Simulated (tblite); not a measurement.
# Run report: CH3FSSn, geometry relaxation (part 1 of 2)

The run: geometry relaxation of CH3FSSn, SMILES C[S][Sn][F]. Method and program: GFN2-xTB, R-SCC (tblite 0.8.0).

The geometry comes from this level: PBE0-D4/def2-TZVP.

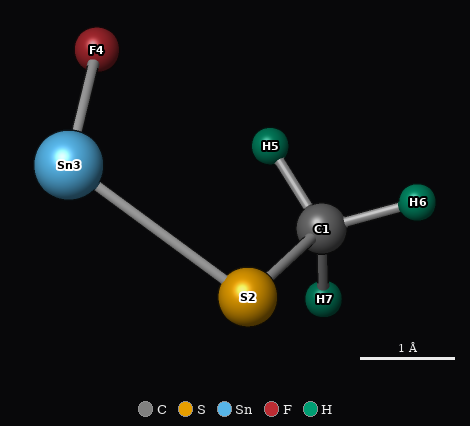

Fig. 1: The input geometry (ball-and-stick view, seen at a tilt; atoms are numbered from 1 in the order of the input). Sticks mark near contacts.

### Input file (xtb_job.py)
```python
# GFN2-xTB geometry optimisation
import json
import numpy as np
from tblite.interface import Calculator
from tblite.interface import symbols_to_numbers
from scipy.optimize import minimize

symbols = list(map(str, np.loadtxt("molecule.xyz", skiprows=2, usecols=0, dtype=str, ndmin=1)))
numbers = np.array(symbols_to_numbers(symbols))
positions = np.loadtxt("molecule.xyz", skiprows=2, usecols=(1, 2, 3), ndmin=2) / 0.5291772

xtb = Calculator("GFN2-xTB", numbers, positions, charge=0, uhf=0)
xtb.set("verbosity", 0)
xtb.set("accuracy", 0.01)
last, frames, energies, grads = [None], [], [], []

def fun(x):
    xtb.update(x.reshape(-1, 3))
    last[0] = xtb.singlepoint(last[0])
    return float(last[0].get('energy')), last[0].get('gradient').ravel()

def show(x):
    e, g = fun(x)
    frames.append(x.reshape(-1, 3).tolist())
    energies.append(e)
    grads.append(g.reshape(-1, 3).tolist())
    print(f"{len(energies) - 1:4d} {e:16.9f} {np.abs(g).max():12.3e} {np.linalg.norm(g):12.3e}")

print("step      energy/Eh       max grad     grad norm")
show(positions.ravel())
opt = minimize(fun, positions.ravel(), jac=True, method="BFGS", callback=show, options={"gtol": 3e-05, "maxiter": 500})
print("converged:", opt.success, "-", opt.message)
fun(opt.x)
res = last[0]
final = opt.x.reshape(-1, 3)
print("final geometry (angstrom)")
for s, p in zip(symbols, final * 0.529177210903):
    print(f"{s:<2} {p[0]:12.6f} {p[1]:12.6f} {p[2]:12.6f}")
print(f"Total energy: {res.get('energy') * 627.5095:.8f} kcal/mol")
eps = np.atleast_2d(res.get("orbital-energies")) * 27.211386
occ = np.atleast_2d(res.get("orbital-occupations"))
filled = occ.sum(axis=0) if eps.shape[0] == 1 else occ[0]
homo = np.nonzero(filled > 0.5)[0].max()
print("  MO   occupation   energy/eV")
for i in range(max(0, homo - 4), min(eps.shape[1], homo + 5)):
    print(f"{i + 1:4d} {filled[i]:10.4f} {eps[0, i]:12.4f}")
mu = res.get("dipole") * 2.541746
print(f"dipole: {np.linalg.norm(mu):.4f} D, components " + " ".join(f"{c:.4f}" for c in mu))
q = res.get("charges")
print("Charges:", " ".join(f"{s}{i + 1}={c:+.4f}" for i, (s, c) in enumerate(zip(symbols, q))))
out = {k: np.asarray(res.get(k)).tolist() for k in ("energy", "gradient", "charges", "dipole", "orbital-energies", "orbital-occupations")}
out.update(symbols=symbols, positions=(positions * 0.529177210903).tolist(), final=final.tolist(), frames=frames, step_energies=energies, grads=grads, success=bool(opt.success))
json.dump(out, open("results.json", "w"))
```

### File molecule.xyz
```
7
start geometry
C     -0.828400    -0.052500     0.403600
S     -0.179200    -1.250600    -0.797100
Sn     2.017000    -0.434900    -1.369300
F      1.955600     1.137900    -0.208200
H     -0.105300     0.739000     0.594100
H     -1.746700     0.374000     0.001500
H     -1.051800    -0.580800     1.329800
```

Machine: 1 thread of Intel Xeon @ 2.70GHz, 189 GiB of memory available, shared host.

Run as:
```bash
python xtb_job.py
```

### Output
```
step      energy/Eh       max grad     grad norm
   0    -13.854675305    2.062e-02    4.026e-02
   1    -13.856060402    1.526e-02    2.884e-02
   2    -13.857683340    3.918e-03    7.908e-03
   3    -13.857789488    2.581e-03    4.791e-03
   4    -13.857818867    2.625e-03    3.580e-03
   5    -13.857842682    2.571e-03    3.584e-03
   6    -13.857876594    2.389e-03    4.856e-03
   7    -13.857931603    2.452e-03    6.547e-03
   8    -13.858018408    3.304e-03    7.670e-03
   9    -13.858127228    3.234e-03    6.779e-03
  10    -13.858186026    2.010e-03    4.178e-03
  11    -13.858209166    1.039e-03    2.507e-03
  12    -13.858218355    1.006e-03    2.137e-03
  13    -13.858226212    1.036e-03    1.934e-03
  14    -13.858232435    1.013e-03    1.773e-03
  15    -13.858238635    1.234e-03    1.790e-03
  16    -13.858244815    1.116e-03    1.886e-03
  17    -13.858250970    9.532e-04    1.807e-03
  18    -13.858256320    9.679e-04    1.591e-03
  19    -13.858260930    7.546e-04    1.517e-03
  20    -13.858265313    6.278e-04    1.565e-03
  21    -13.858269491    6.108e-04    1.411e-03
  22    -13.858272343    3.556e-04    8.920e-04
  23    -13.858273405    1.623e-04    4.183e-04
  24    -13.858273657    1.338e-04    2.571e-04
  25    -13.858273741    8.073e-05    1.717e-04
  26    -13.858273783    3.556e-05    7.966e-05
  27    -13.858273794    1.204e-05    2.558e-05
converged: True - Optimization terminated successfully.
final geometry (angstrom)
C     -0.872801    -0.050395     0.428412
S     -0.179983    -1.238608    -0.788303
Sn     2.056785    -0.479596    -1.422069
F      2.093013     1.212357    -0.227171
H     -0.159811     0.742977     0.625593
H     -1.785799     0.350378     0.004561
H     -1.090204    -0.605014     1.333378
Total energy: -8696.19845950 kcal/mol
  MO   occupation   energy/eV
   8     2.0000     -12.4121
   9     2.0000     -12.3509
  10     2.0000     -12.2682
  11     2.0000     -10.5073
  12     2.0000     -10.1535
  13     0.0000      -7.2203
  14     0.0000      -6.0380
  15     0.0000      -5.1344
  16     0.0000      -4.7154
dipole: 4.0833 D, components 2.8597 -1.4350 -2.5369
Charges: C1=-0.0529 S2=-0.2922 Sn3=+0.5012 F4=-0.3781 H5=+0.0851 H6=+0.0684 H7=+0.0685
```

### Trajectory as extended XYZ (Å, eV, eV/Å), 28 frames, from step=0 to step=27
```
7
Properties=species:S:1:pos:R:3:forces:R:3 step=0 energy=-377.00492
C    -0.8284   -0.0525    0.4036   -0.3310   0.3080   0.3942
S    -0.1792   -1.2506   -0.7971   -0.2421  -0.2433  -0.0469
Sn    2.0170   -0.4349   -1.3693    0.4871  -0.9589  -0.9447
F     1.9556    1.1379   -0.2082    0.0345   1.0605   0.7428
H    -0.1053    0.7390    0.5941   -0.1259  -0.0966  -0.0026
H    -1.7467    0.3740    0.0015    0.1321  -0.0951   0.0123
H    -1.0518   -0.5808    1.3298    0.0453   0.0254  -0.1550
7
Properties=species:S:1:pos:R:3:forces:R:3 step=1 energy=-377.04261
C    -0.8318   -0.0493    0.4077   -0.1857   0.1841   0.2292
S    -0.1817   -1.2531   -0.7976   -0.1937  -0.1622  -0.0143
Sn    2.0220   -0.4448   -1.3790    0.3655  -0.6965  -0.6923
F     1.9560    1.1488   -0.2006    0.0611   0.7845   0.5308
H    -0.1066    0.7380    0.5941   -0.0848  -0.0493   0.0098
H    -1.7453    0.3730    0.0016    0.0270  -0.0421  -0.0153
H    -1.0513   -0.5805    1.3282    0.0106  -0.0185  -0.0479
7
Properties=species:S:1:pos:R:3:forces:R:3 step=2 energy=-377.08677
C    -0.8383   -0.0429    0.4156    0.0250  -0.0630  -0.0584
S    -0.1884   -1.2587   -0.7981   -0.0480  -0.0019   0.0239
Sn    2.0347   -0.4689   -1.4030    0.0725  -0.1482  -0.1444
F     1.9580    1.1760   -0.1822    0.1204   0.2014   0.0811
H    -0.1095    0.7363    0.5944    0.0067   0.0468   0.0306
H    -1.7444    0.3715    0.0011   -0.1305   0.0401  -0.0468
H    -1.0510   -0.5812    1.3265   -0.0460  -0.0753   0.1140
7
Properties=species:S:1:pos:R:3:forces:R:3 step=3 energy=-377.08966
C    -0.8391   -0.0426    0.4163    0.0097  -0.0751  -0.0590
S    -0.1902   -1.2597   -0.7979   -0.0037   0.0175   0.0143
Sn    2.0378   -0.4750   -1.4090    0.0043  -0.0265  -0.0211
F     1.9599    1.1833   -0.1779    0.1327   0.0714  -0.0187
H    -0.1100    0.7366    0.5948    0.0039   0.0385   0.0261
H    -1.7458    0.3718    0.0004   -0.1035   0.0282  -0.0279
H    -1.0514   -0.5822    1.3276   -0.0433  -0.0539   0.0864
7
Properties=species:S:1:pos:R:3:forces:R:3 step=4 energy=-377.09046
C    -0.8394   -0.0433    0.4159   -0.0205  -0.0443  -0.0211
S    -0.1907   -1.2599   -0.7977    0.0133   0.0139   0.0029
Sn    2.0388   -0.4773   -1.4112   -0.0163   0.0186   0.0221
F     1.9622    1.1865   -0.1768    0.1350   0.0234  -0.0544
H    -0.1101    0.7371    0.5953   -0.0184   0.0105   0.0175
H    -1.7474    0.3721   -0.0001   -0.0590   0.0057  -0.0069
H    -1.0521   -0.5831    1.3289   -0.0342  -0.0279   0.0399
7
Properties=species:S:1:pos:R:3:forces:R:3 step=5 energy=-377.09111
C    -0.8399   -0.0445    0.4153   -0.0496  -0.0004   0.0257
S    -0.1909   -1.2597   -0.7975    0.0189   0.0051  -0.0064
Sn    2.0392   -0.4784   -1.4122   -0.0201   0.0415   0.0406
F     1.9658    1.1889   -0.1770    0.1322  -0.0012  -0.0706
H    -0.1105    0.7376    0.5959   -0.0463  -0.0232   0.0078
H    -1.7494    0.3725   -0.0005   -0.0110  -0.0200   0.0142
H    -1.0531   -0.5842    1.3304   -0.0240  -0.0017  -0.0112
7
Properties=species:S:1:pos:R:3:forces:R:3 step=6 energy=-377.09203
C    -0.8413   -0.0462    0.4148   -0.0762   0.0521   0.0774
S    -0.1907   -1.2594   -0.7973    0.0146  -0.0050  -0.0114
Sn    2.0393   -0.4789   -1.4126   -0.0121   0.0547   0.0458
F     1.9729    1.1918   -0.1787    0.1229  -0.0166  -0.0767
H    -0.1118    0.7379    0.5968   -0.0777  -0.0608  -0.0029
H    -1.7524    0.3726   -0.0009    0.0420  -0.0502   0.0368
H    -1.0549   -0.5857    1.3323   -0.0133   0.0258  -0.0690
7
Properties=species:S:1:pos:R:3:forces:R:3 step=7 energy=-377.09353
C    -0.8443   -0.0485    0.4148   -0.0928   0.1027   0.1225
S    -0.1903   -1.2588   -0.7971   -0.0010  -0.0115  -0.0079
Sn    2.0391   -0.4789   -1.4125    0.0075   0.0595   0.0389
F     1.9861    1.1961   -0.1825    0.1037  -0.0262  -0.0734
H    -0.1148    0.7377    0.5982   -0.1052  -0.0937  -0.0124
H    -1.7568    0.3722   -0.0010    0.0922  -0.0816   0.0583
H    -1.0580   -0.5878    1.3346   -0.0043   0.0508  -0.1261
7
Properties=species:S:1:pos:R:3:forces:R:3 step=8 energy=-377.09589
C    -0.8501   -0.0513    0.4158   -0.0886   0.1363   0.1446
S    -0.1896   -1.2577   -0.7968   -0.0289  -0.0090   0.0086
Sn    2.0390   -0.4780   -1.4118    0.0383   0.0548   0.0193
F     2.0093    1.2029   -0.1899    0.0707  -0.0314  -0.0597
H    -0.1209    0.7364    0.6006   -0.1182  -0.1090  -0.0169
H    -1.7633    0.3708   -0.0007    0.1273  -0.1083   0.0740
H    -1.0633   -0.5909    1.3372   -0.0006   0.0666  -0.1699
7
Properties=species:S:1:pos:R:3:forces:R:3 step=9 energy=-377.09885
C    -0.8598   -0.0543    0.4188   -0.0466   0.1205   0.1114
S    -0.1892   -1.2561   -0.7958   -0.0621   0.0097   0.0395
Sn    2.0395   -0.4761   -1.4106    0.0720   0.0358  -0.0121
F     2.0458    1.2130   -0.2019    0.0238  -0.0310  -0.0347
H    -0.1316    0.7333    0.6040   -0.0948  -0.0796  -0.0084
H    -1.7720    0.3672    0.0007    0.1161  -0.1126   0.0707
H    -1.0715   -0.5950    1.3393   -0.0085   0.0571  -0.1663
7
Properties=species:S:1:pos:R:3:forces:R:3 step=10 energy=-377.10045
C    -0.8663   -0.0550    0.4217    0.0029   0.0597   0.0419
S    -0.1897   -1.2548   -0.7947   -0.0626   0.0286   0.0533
Sn    2.0406   -0.4744   -1.4100    0.0737   0.0138  -0.0289
F     2.0691    1.2189   -0.2099   -0.0024  -0.0254  -0.0169
H    -0.1393    0.7307    0.6062   -0.0436  -0.0174   0.0093
H    -1.7764    0.3637    0.0023    0.0550  -0.0825   0.0447
H    -1.0769   -0.5970    1.3388   -0.0231   0.0231  -0.1033
7
Properties=species:S:1:pos:R:3:forces:R:3 step=11 energy=-377.10108
C    -0.8688   -0.0545    0.4233    0.0306   0.0089  -0.0092
S    -0.1907   -1.2538   -0.7934   -0.0367   0.0350   0.0443
Sn    2.0421   -0.4735   -1.4101    0.0534  -0.0028  -0.0300
F     2.0781    1.2208   -0.2133   -0.0105  -0.0202  -0.0090
H    -0.1428    0.7295    0.6072   -0.0007   0.0334   0.0234
H    -1.7774    0.3612    0.0035   -0.0036  -0.0464   0.0175
H    -1.0794   -0.5975    1.3372   -0.0326  -0.0080  -0.0370
7
Properties=species:S:1:pos:R:3:forces:R:3 step=12 energy=-377.10133
C    -0.8687   -0.0539    0.4237    0.0322  -0.0079  -0.0222
S    -0.1916   -1.2531   -0.7925   -0.0071   0.0305   0.0254
Sn    2.0434   -0.4734   -1.4106    0.0313  -0.0104  -0.0238
F     2.0789    1.2206   -0.2139   -0.0095  -0.0183  -0.0081
H    -0.1435    0.7297    0.6076    0.0152   0.0517   0.0285
H    -1.7771    0.3598    0.0042   -0.0293  -0.0247   0.0032
H    -1.0802   -0.5975    1.3359   -0.0328  -0.0209  -0.0030
7
Properties=species:S:1:pos:R:3:forces:R:3 step=13 energy=-377.10155
C    -0.8679   -0.0533    0.4238    0.0199  -0.0078  -0.0158
S    -0.1924   -1.2522   -0.7914    0.0277   0.0198  -0.0005
Sn    2.0448   -0.4735   -1.4115    0.0067  -0.0155  -0.0145
F     2.0783    1.2198   -0.2141   -0.0064  -0.0175  -0.0092
H    -0.1435    0.7306    0.6083    0.0167   0.0533   0.0290
H    -1.7770    0.3584    0.0047   -0.0382  -0.0077  -0.0059
H    -1.0810   -0.5977    1.3347   -0.0264  -0.0245   0.0169
7
Properties=species:S:1:pos:R:3:forces:R:3 step=14 energy=-377.10172
C    -0.8674   -0.0530    0.4237    0.0015   0.0040   0.0021
S    -0.1926   -1.2512   -0.7906    0.0521   0.0093  -0.0209
Sn    2.0461   -0.4738   -1.4124   -0.0094  -0.0177  -0.0077
F     2.0787    1.2192   -0.2147   -0.0045  -0.0173  -0.0100
H    -0.1437    0.7320    0.6093    0.0050   0.0400   0.0259
H    -1.7777    0.3570    0.0051   -0.0295   0.0007  -0.0082
H    -1.0823   -0.5982    1.3339   -0.0153  -0.0190   0.0187
```

Cost: the tblite run behind this (7 atoms in its input) took 0.92 s of wall time on one thread of Intel Xeon at 2.7 GHz. The machine was shared with other jobs.
